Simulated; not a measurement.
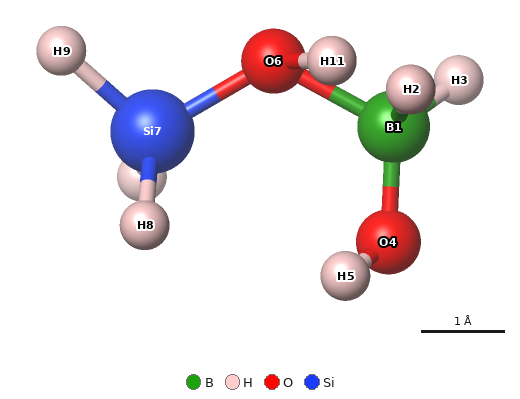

*The input geometry (ball-and-stick view, seen at a tilt; atoms are numbered from 1 in the order of the input).*

# Molecular dynamics, with input and output: BSiH₇O₂ (part 1 of 2)

- system: BSiH₇O₂
- method: RKS PBE-D4/6-31G*

It belongs to a series of runs on one base structure; here: dynamics from the highest image of the converged band. Figures and captions count atoms from 1; the log counts them from 0 in places.

### Log
```
Engine: dft, aarch64-unknown-linux-gnu
Functional definition: PBE
  parameter kappa = 0.804
  parameter beta = 0.06672455060314922
  exchange = pbe_x(kappa = kappa, mu = beta*pi^2/3)
  correlation = pbe_c(beta = beta)
941 factors; their error is unknown
mean field evaluation 1: about -12744.3093 eV, gradient 6.5e1 eV
mean field evaluation 2: about -12711.7033 eV, gradient 1.4e2 eV
mean field evaluation 4: about -12751.6540 eV, gradient 6.3e0 eV
mean field evaluation 8: about -12751.7384 eV, gradient 1.2e-1 eV
mean field evaluation 16: about -12751.6708 eV, gradient 5.0e-5 eV
mean field -12751.67075106 eV, -468.6152567086 hartree, gradient 5.0e-5 eV, S^2 0.000000; 0 other end points of the search recorded, 0 dependent functions left out
the calculation of the forces begins
reference -12751.67078502 eV, -468.6152579566 hartree; 21, 21 occupied and 57, 57 virtual orbitals, 941 factors
md step     0: t =     0.00 fs  T =   100.0 K  F+E_penalty+E_count = -12751.86073422 eV  E_kin = 0.116334 eV  conserved = -12751.74440022 eV  (26 SCF iters)
these checks for a lower state are left out or cut short: starts, cluster_reference, orbital_swaps, neighbouring_geometries, increment
941 factors; their error is unknown
mean field -12751.66920706 eV, -468.6151999676 hartree, gradient 7.0e-6 eV, S^2 0.000000; 0 other end points of the search recorded, 0 dependent functions left out
the calculation of the forces begins
reference -12751.66924103 eV, -468.6152012161 hartree; 21, 21 occupied and 57, 57 virtual orbitals, 941 factors
md step     1: t =     0.50 fs  T =    98.4 K  F+E_penalty+E_count = -12751.85887952 eV  E_kin = 0.114487 eV  conserved = -12751.74439281 eV  (31 SCF iters)
[... from here on the SCF iterations and repeated set-up lines of each step are left out, up to the last step ...]
md step     2: t =     1.00 fs  T =    93.8 K  F+E_penalty+E_count = -12751.85351186 eV  E_kin = 0.109160 eV  conserved = -12751.74435166 eV  (31 SCF iters)
md step     3: t =     1.50 fs  T =    86.8 K  F+E_penalty+E_count = -12751.84529644 eV  E_kin = 0.101013 eV  conserved = -12751.74428380 eV  (31 SCF iters)
md step     4: t =     2.00 fs  T =    78.3 K  F+E_penalty+E_count = -12751.83530504 eV  E_kin = 0.091103 eV  conserved = -12751.74420230 eV  (31 SCF iters)
md step     5: t =     2.50 fs  T =    69.4 K  F+E_penalty+E_count = -12751.82483125 eV  E_kin = 0.080712 eV  conserved = -12751.74411914 eV  (31 SCF iters)
md step     6: t =     3.00 fs  T =    61.2 K  F+E_penalty+E_count = -12751.81520175 eV  E_kin = 0.071157 eV  conserved = -12751.74404470 eV  (31 SCF iters)
md step     7: t =     3.50 fs  T =    54.7 K  F+E_penalty+E_count = -12751.80760496 eV  E_kin = 0.063616 eV  conserved = -12751.74398864 eV  (31 SCF iters)
md step     8: t =     4.00 fs  T =    50.7 K  F+E_penalty+E_count = -12751.80293518 eV  E_kin = 0.058976 eV  conserved = -12751.74395879 eV  (31 SCF iters)
md step     9: t =     4.50 fs  T =    49.6 K  F+E_penalty+E_count = -12751.80167098 eV  E_kin = 0.057712 eV  conserved = -12751.74395892 eV  (31 SCF iters)
md step    10: t =     5.00 fs  T =    51.4 K  F+E_penalty+E_count = -12751.80381722 eV  E_kin = 0.059830 eV  conserved = -12751.74398747 eV  (31 SCF iters)
md step    11: t =     5.50 fs  T =    55.8 K  F+E_penalty+E_count = -12751.80892905 eV  E_kin = 0.064891 eV  conserved = -12751.74403791 eV  (31 SCF iters)
md step    12: t =     6.00 fs  T =    62.0 K  F+E_penalty+E_count = -12751.81621620 eV  E_kin = 0.072117 eV  conserved = -12751.74409935 eV  (31 SCF iters)
md step    13: t =     6.50 fs  T =    69.2 K  F+E_penalty+E_count = -12751.82471255 eV  E_kin = 0.080553 eV  conserved = -12751.74415906 eV  (31 SCF iters)
md step    14: t =     7.00 fs  T =    76.7 K  F+E_penalty+E_count = -12751.83347860 eV  E_kin = 0.089274 eV  conserved = -12751.74420428 eV  (31 SCF iters)
md step    15: t =     7.50 fs  T =    83.9 K  F+E_penalty+E_count = -12751.84180128 eV  E_kin = 0.097576 eV  conserved = -12751.74422526 eV  (31 SCF iters)
md step    16: t =     8.00 fs  T =    90.4 K  F+E_penalty+E_count = -12751.84934921 eV  E_kin = 0.105132 eV  conserved = -12751.74421736 eV  (27 SCF iters)
md step    17: t =     8.50 fs  T =    96.3 K  F+E_penalty+E_count = -12751.85625365 eV  E_kin = 0.112073 eV  conserved = -12751.74418054 eV  (31 SCF iters)
md step    18: t =     9.00 fs  T =   102.3 K  F+E_penalty+E_count = -12751.86311966 eV  E_kin = 0.119004 eV  conserved = -12751.74411582 eV  (30 SCF iters)
md step    19: t =     9.50 fs  T =   109.1 K  F+E_penalty+E_count = -12751.87099941 eV  E_kin = 0.126973 eV  conserved = -12751.74402667 eV  (30 SCF iters)
md step    20: t =    10.00 fs  T =   118.1 K  F+E_penalty+E_count = -12751.88130765 eV  E_kin = 0.137381 eV  conserved = -12751.74392672 eV  (29 SCF iters)
md step    21: t =    10.50 fs  T =   130.5 K  F+E_penalty+E_count = -12751.89561792 eV  E_kin = 0.151782 eV  conserved = -12751.74383583 eV  (29 SCF iters)
md step    22: t =    11.00 fs  T =   147.5 K  F+E_penalty+E_count = -12751.91537090 eV  E_kin = 0.171595 eV  conserved = -12751.74377542 eV  (29 SCF iters)
md step    23: t =    11.50 fs  T =   170.0 K  F+E_penalty+E_count = -12751.94155555 eV  E_kin = 0.197789 eV  conserved = -12751.74376635 eV  (29 SCF iters)
md step    24: t =    12.00 fs  T =   198.2 K  F+E_penalty+E_count = -12751.97439453 eV  E_kin = 0.230564 eV  conserved = -12751.74383029 eV  (29 SCF iters, 3 dispersion substeps)
md step    25: t =    12.50 fs  T =   231.3 K  F+E_penalty+E_count = -12752.01304948 eV  E_kin = 0.269067 eV  conserved = -12751.74398263 eV  (28 SCF iters, 3 dispersion substeps)
md step    26: t =    13.00 fs  T =   267.5 K  F+E_penalty+E_count = -12752.05541317 eV  E_kin = 0.311188 eV  conserved = -12751.74422520 eV  (28 SCF iters, 3 dispersion substeps)
md step    27: t =    13.50 fs  T =   304.0 K  F+E_penalty+E_count = -12752.09814648 eV  E_kin = 0.353621 eV  conserved = -12751.74452529 eV  (28 SCF iters, 3 dispersion substeps)
md step    28: t =    14.00 fs  T =   337.3 K  F+E_penalty+E_count = -12752.13724226 eV  E_kin = 0.392449 eV  conserved = -12751.74479313 eV  (29 SCF iters, 3 dispersion substeps)
md step    29: t =    14.50 fs  T =   364.9 K  F+E_penalty+E_count = -12752.16940256 eV  E_kin = 0.424519 eV  conserved = -12751.74488368 eV  (28 SCF iters, 3 dispersion substeps)
md step    30: t =    15.00 fs  T =   386.3 K  F+E_penalty+E_count = -12752.19411085 eV  E_kin = 0.449442 eV  conserved = -12751.74466899 eV  (28 SCF iters, 3 dispersion substeps)
md step    31: t =    15.50 fs  T =   404.9 K  F+E_penalty+E_count = -12752.21527748 eV  E_kin = 0.471092 eV  conserved = -12751.74418531 eV  (28 SCF iters, 3 dispersion substeps)
md step    32: t =    16.00 fs  T =   426.9 K  F+E_penalty+E_count = -12752.24041116 eV  E_kin = 0.496683 eV  conserved = -12751.74372857 eV  (29 SCF iters, 3 dispersion substeps)
md step    33: t =    16.50 fs  T =   457.8 K  F+E_penalty+E_count = -12752.27622984 eV  E_kin = 0.532541 eV  conserved = -12751.74368932 eV  (29 SCF iters, 3 dispersion substeps)
md step    34: t =    17.00 fs  T =   497.7 K  F+E_penalty+E_count = -12752.32320665 eV  E_kin = 0.579017 eV  conserved = -12751.74418997 eV  (29 SCF iters, 3 dispersion substeps)
md step    35: t =    17.50 fs  T =   540.8 K  F+E_penalty+E_count = -12752.37402827 eV  E_kin = 0.629093 eV  conserved = -12751.74493547 eV  (27 SCF iters, 3 dispersion substeps)
md step    36: t =    18.00 fs  T =   578.0 K  F+E_penalty+E_count = -12752.41788514 eV  E_kin = 0.672399 eV  conserved = -12751.74548639 eV  (28 SCF iters, 3 dispersion substeps)
md step    37: t =    18.50 fs  T =   602.8 K  F+E_penalty+E_count = -12752.44683648 eV  E_kin = 0.701226 eV  conserved = -12751.74561005 eV  (29 SCF iters, 3 dispersion substeps)
md step    38: t =    19.00 fs  T =   613.7 K  F+E_penalty+E_count = -12752.45932508 eV  E_kin = 0.713967 eV  conserved = -12751.74535796 eV  (28 SCF iters, 3 dispersion substeps)
md step    39: t =    19.50 fs  T =   614.3 K  F+E_penalty+E_count = -12752.45955876 eV  E_kin = 0.714636 eV  conserved = -12751.74492284 eV  (29 SCF iters, 3 dispersion substeps)
md step    40: t =    20.00 fs  T =   610.5 K  F+E_penalty+E_count = -12752.45466170 eV  E_kin = 0.710171 eV  conserved = -12751.74449048 eV  (29 SCF iters, 3 dispersion substeps)
md step    41: t =    20.50 fs  T =   608.2 K  F+E_penalty+E_count = -12752.45177809 eV  E_kin = 0.707599 eV  conserved = -12751.74417888 eV  (28 SCF iters, 3 dispersion substeps)
md step    42: t =    21.00 fs  T =   612.1 K  F+E_penalty+E_count = -12752.45613626 eV  E_kin = 0.712095 eV  conserved = -12751.74404113 eV  (29 SCF iters, 3 dispersion substeps)
md step    43: t =    21.50 fs  T =   624.1 K  F+E_penalty+E_count = -12752.47010876 eV  E_kin = 0.726019 eV  conserved = -12751.74408962 eV  (28 SCF iters, 3 dispersion substeps)
md step    44: t =    22.00 fs  T =   643.5 K  F+E_penalty+E_count = -12752.49294749 eV  E_kin = 0.748634 eV  conserved = -12751.74431363 eV  (28 SCF iters, 3 dispersion substeps)
md step    45: t =    22.50 fs  T =   667.3 K  F+E_penalty+E_count = -12752.52094900 eV  E_kin = 0.776271 eV  conserved = -12751.74467825 eV  (28 SCF iters, 3 dispersion substeps)
md step    46: t =    23.00 fs  T =   690.2 K  F+E_penalty+E_count = -12752.54806202 eV  E_kin = 0.802956 eV  conserved = -12751.74510603 eV  (28 SCF iters, 3 dispersion substeps)
md step    47: t =    23.50 fs  T =   706.4 K  F+E_penalty+E_count = -12752.56718643 eV  E_kin = 0.821728 eV  conserved = -12751.74545864 eV  (28 SCF iters, 3 dispersion substeps)
md step    48: t =    24.00 fs  T =   710.8 K  F+E_penalty+E_count = -12752.57240484 eV  E_kin = 0.826859 eV  conserved = -12751.74554544 eV  (28 SCF iters, 3 dispersion substeps)
md step    49: t =    24.50 fs  T =   702.0 K  F+E_penalty+E_count = -12752.56189593 eV  E_kin = 0.816683 eV  conserved = -12751.74521324 eV  (28 SCF iters, 3 dispersion substeps)
md step    50: t =    25.00 fs  T =   683.9 K  F+E_penalty+E_count = -12752.54013984 eV  E_kin = 0.795630 eV  conserved = -12751.74451014 eV  (28 SCF iters, 3 dispersion substeps)
md step    51: t =    25.50 fs  T =   664.7 K  F+E_penalty+E_count = -12752.51706525 eV  E_kin = 0.773280 eV  conserved = -12751.74378525 eV  (28 SCF iters, 3 dispersion substeps)
md step    52: t =    26.00 fs  T =   652.8 K  F+E_penalty+E_count = -12752.50293582 eV  E_kin = 0.759433 eV  conserved = -12751.74350316 eV  (28 SCF iters, 3 dispersion substeps)
md step    53: t =    26.50 fs  T =   651.5 K  F+E_penalty+E_count = -12752.50176104 eV  E_kin = 0.757920 eV  conserved = -12751.74384074 eV  (28 SCF iters, 3 dispersion substeps)
md step    54: t =    27.00 fs  T =   657.0 K  F+E_penalty+E_count = -12752.50880368 eV  E_kin = 0.764289 eV  conserved = -12751.74451435 eV  (28 SCF iters, 3 dispersion substeps)
md step    55: t =    27.50 fs  T =   661.4 K  F+E_penalty+E_count = -12752.51452259 eV  E_kin = 0.769459 eV  conserved = -12751.74506367 eV  (26 SCF iters, 3 dispersion substeps)
md step    56: t =    28.00 fs  T =   658.4 K  F+E_penalty+E_count = -12752.51113197 eV  E_kin = 0.765906 eV  conserved = -12751.74522645 eV  (28 SCF iters, 3 dispersion substeps)
md step    57: t =    28.50 fs  T =   646.0 K  F+E_penalty+E_count = -12752.49653359 eV  E_kin = 0.751506 eV  conserved = -12751.74502751 eV  (28 SCF iters, 3 dispersion substeps)
md step    58: t =    29.00 fs  T =   627.1 K  F+E_penalty+E_count = -12752.47411566 eV  E_kin = 0.729476 eV  conserved = -12751.74464001 eV  (28 SCF iters, 3 dispersion substeps)
md step    59: t =    29.50 fs  T =   606.9 K  F+E_penalty+E_count = -12752.45022466 eV  E_kin = 0.705986 eV  conserved = -12751.74423834 eV  (28 SCF iters, 3 dispersion substeps)
md step    60: t =    30.00 fs  T =   591.0 K  F+E_penalty+E_count = -12752.43146198 eV  E_kin = 0.687525 eV  conserved = -12751.74393731 eV  (29 SCF iters, 3 dispersion substeps)
md step    61: t =    30.50 fs  T =   583.7 K  F+E_penalty+E_count = -12752.42280396 eV  E_kin = 0.679008 eV  conserved = -12751.74379598 eV  (27 SCF iters, 3 dispersion substeps)
md step    62: t =    31.00 fs  T =   586.9 K  F+E_penalty+E_count = -12752.42658419 eV  E_kin = 0.682746 eV  conserved = -12751.74383862 eV  (28 SCF iters, 3 dispersion substeps)
md step    63: t =    31.50 fs  T =   600.0 K  F+E_penalty+E_count = -12752.44206808 eV  E_kin = 0.698002 eV  conserved = -12751.74406606 eV  (28 SCF iters, 3 dispersion substeps)
md step    64: t =    32.00 fs  T =   619.8 K  F+E_penalty+E_count = -12752.46546018 eV  E_kin = 0.721011 eV  conserved = -12751.74444880 eV  (28 SCF iters, 3 dispersion substeps)
md step    65: t =    32.50 fs  T =   640.9 K  F+E_penalty+E_count = -12752.49044989 eV  E_kin = 0.745547 eV  conserved = -12751.74490333 eV  (28 SCF iters, 3 dispersion substeps)
md step    66: t =    33.00 fs  T =   657.0 K  F+E_penalty+E_count = -12752.50962686 eV  E_kin = 0.764357 eV  conserved = -12751.74526988 eV  (29 SCF iters, 3 dispersion substeps)
md step    67: t =    33.50 fs  T =   663.3 K  F+E_penalty+E_count = -12752.51702672 eV  E_kin = 0.771692 eV  conserved = -12751.74533455 eV  (29 SCF iters, 3 dispersion substeps)
md step    68: t =    34.00 fs  T =   658.8 K  F+E_penalty+E_count = -12752.51135200 eV  E_kin = 0.766401 eV  conserved = -12751.74495064 eV  (28 SCF iters, 3 dispersion substeps)
md step    69: t =    34.50 fs  T =   647.9 K  F+E_penalty+E_count = -12752.49800038 eV  E_kin = 0.753768 eV  conserved = -12751.74423258 eV  (28 SCF iters, 3 dispersion substeps)
md step    70: t =    35.00 fs  T =   639.2 K  F+E_penalty+E_count = -12752.48718578 eV  E_kin = 0.743566 eV  conserved = -12751.74362003 eV  (28 SCF iters, 3 dispersion substeps)
md step    71: t =    35.50 fs  T =   639.5 K  F+E_penalty+E_count = -12752.48754880 eV  E_kin = 0.743969 eV  conserved = -12751.74357956 eV  (28 SCF iters, 3 dispersion substeps)
md step    72: t =    36.00 fs  T =   649.4 K  F+E_penalty+E_count = -12752.49959574 eV  E_kin = 0.755442 eV  conserved = -12751.74415420 eV  (28 SCF iters, 3 dispersion substeps)
these checks for a lower state are left out or cut short: starts, cluster_reference, orbital_swaps, neighbouring_geometries, increment
941 factors; their error is unknown
mean field -12752.33879941 eV, -468.6398070325 hartree, gradient 1.3e-5 eV, S^2 0.000000; 0 other end points of the search recorded, 0 dependent functions left out
the calculation of the forces begins
reference -12752.33883576 eV, -468.6398083685 hartree; 21, 21 occupied and 57, 57 virtual orbitals, 941 factors
941 factors; their error is unknown
mean field -12752.33879941 eV, -468.6398070325 hartree, gradient 1.2e-5 eV, S^2 0.000000; 1 other end points of the search recorded, 0 dependent functions left out
the calculation of the forces begins
reference -12752.33883576 eV, -468.6398083685 hartree; 21, 21 occupied and 57, 57 virtual orbitals, 941 factors
md step    73: t =    36.50 fs  T =   662.1 K  F+E_penalty+E_count = -12752.51511525 eV  E_kin = 0.770200 eV  conserved = -12751.74491491 eV  (26 SCF iters, 3 dispersion substeps)
```

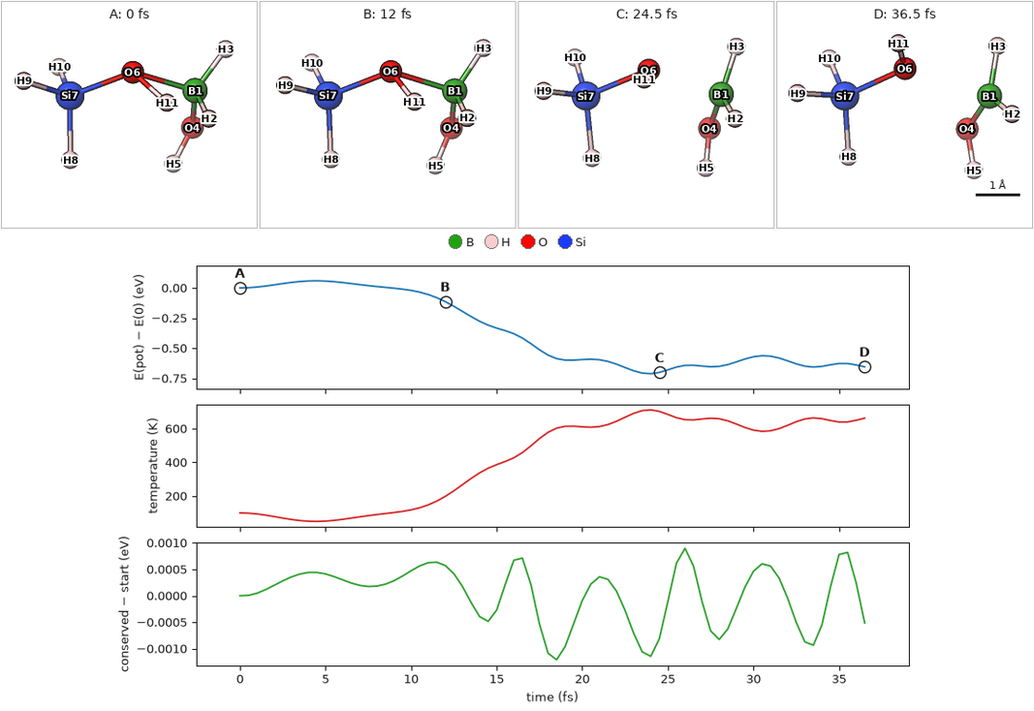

*Frames of the molecular dynamics (ball-and-stick, seen at a tilt) above the curves, on which the letters mark them.*

The trajectory kept here has 74 frames over 36.5 fs. The temperature starts at 100 K, ranges from 50 to 711 K and averages 642 K over the second half. The potential energy ends 0.654 eV below its first value. The conserved quantity stays within 0.0021 eV. After an unweighted best fit of the last frame on the first, the root-mean-square displacement is 0.60 Å, and H11 has moved furthest (1.56 Å).

```
Total energy: -12752.51515160 eV, -468.6462878561 hartree
Atom 0 at     0.187805    -0.182706    -0.045866 Å, force     0.192252     0.661234    -0.854941 eV/Å
Atom 1 at     0.280821    -0.925209     0.890188 Å, force    -0.456232    -0.296178     0.203689 eV/Å
Atom 2 at     1.203076     0.371199    -0.403149 Å, force    -0.088664    -0.028639    -0.113415 eV/Å
Atom 3 at    -0.871779    -0.138875    -0.971518 Å, force     0.577087    -0.334594     0.522011 eV/Å
Atom 4 at    -1.535991    -0.834835    -0.794283 Å, force    -0.045284     0.189994     0.190567 eV/Å
Atom 5 at    -0.323165     1.718155     0.968981 Å, force    -1.340339    -0.540852    -0.970918 eV/Å
Atom 6 at    -1.748775     2.531205     0.435102 Å, force     0.663658     0.333129     0.593273 eV/Å
Atom 7 at    -2.899929     1.663359     0.064055 Å, force     0.105478    -0.258889     0.065230 eV/Å
Atom 8 at    -2.190632     3.383041     1.620982 Å, force     0.065611    -0.117792    -0.305723 eV/Å
Atom 9 at    -1.402698     3.424354    -0.714569 Å, force    -0.083442    -0.004114    -0.046082 eV/Å
Atom 10 at     0.159285     2.137320     1.681303 Å, force     0.409875     0.396700     0.716310 eV/Å
Dipole moment:    -0.293564     0.139891     0.342082 e Å
```

### Trajectory as extended XYZ (Å, eV, eV/Å), 19 of the 74 frames kept, from step=0 to step=73
```
11
Properties=species:S:1:pos:R:3:forces:R:3 step=0 time_fs=0.0 energy=-12751.86073 temperature=100.0
B     0.0723    0.2239    0.0338   -0.0012  -0.0016  -0.0019
H    -0.0726   -0.4806    1.2109   -0.0003   0.0002  -0.0002
H     1.2383    0.2280   -0.2549    0.0002   0.0002   0.0003
O    -0.8291   -0.1788   -0.9501    0.0021  -0.0002   0.0006
H    -1.7323   -0.3288   -0.6123   -0.0004   0.0006   0.0003
O    -0.3131    1.6073    0.8426    0.0017   0.0002  -0.0017
Si   -1.7041    2.4960    0.4469   -0.0002  -0.0007   0.0013
H    -2.9270    1.6182    0.4092   -0.0005  -0.0006   0.0000
H    -1.8861    3.5168    1.5245    0.0001   0.0001  -0.0002
H    -1.5310    3.1612   -0.8800   -0.0001   0.0006   0.0002
H    -0.3178    0.5184    1.4310   -0.0015   0.0012   0.0013
```

The PBE-D4/6-31G* dynamics run behind this (11 atoms in its input) took 3.3 min of wall time on one thread of Arm Neoverse V1, with a peak memory of 0.11 GiB. Launch command: `dft run input.yaml --threads 1 --pin off --max-ram 2048MiB --backend cpu --events-out ev --progress --plain --runs-dir out`. The host was shared with other jobs. The program was a development build.
